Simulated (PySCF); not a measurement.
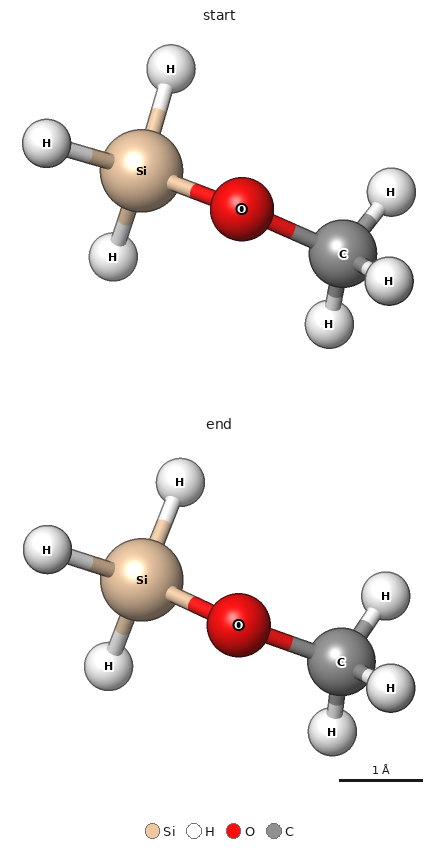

The structure of CH6OSi before (top) and after (bottom) a relaxation, at one scale.

The picture is a ball-and-stick view, seen from a free direction.

It is one of the separated reactants of a reaction.

Computed with RKS PBE0-D4/def2-TZVP, density fitting in PySCF. 

Q: Summarise the run.

A: After 6 geometry steps the energy has fallen by 0.32 kcal/mol. An H atom moves most after the best rigid fit: 0.13 Å. By element the largest moves are H 0.13 Å, O 0.10 Å, C 0.02 Å, Si 0.01 Å. Among the contacts that change: H–Si 1.504 → 1.490 Å, O–Si 1.631 → 1.642 Å, C–O 1.415 → 1.408 Å. Among the angles between lasting bonds that change: H–Si–H 107.4° → 110.4°, Si–O–C 124.6° → 122.4°.

Timing: the PBE0-D4/def2-TZVP relaxation behind this (9 atoms in its input) took 41 s of wall time on 4 threads of Arm Neoverse V2. The host was shared with other jobs, which can slow a run.
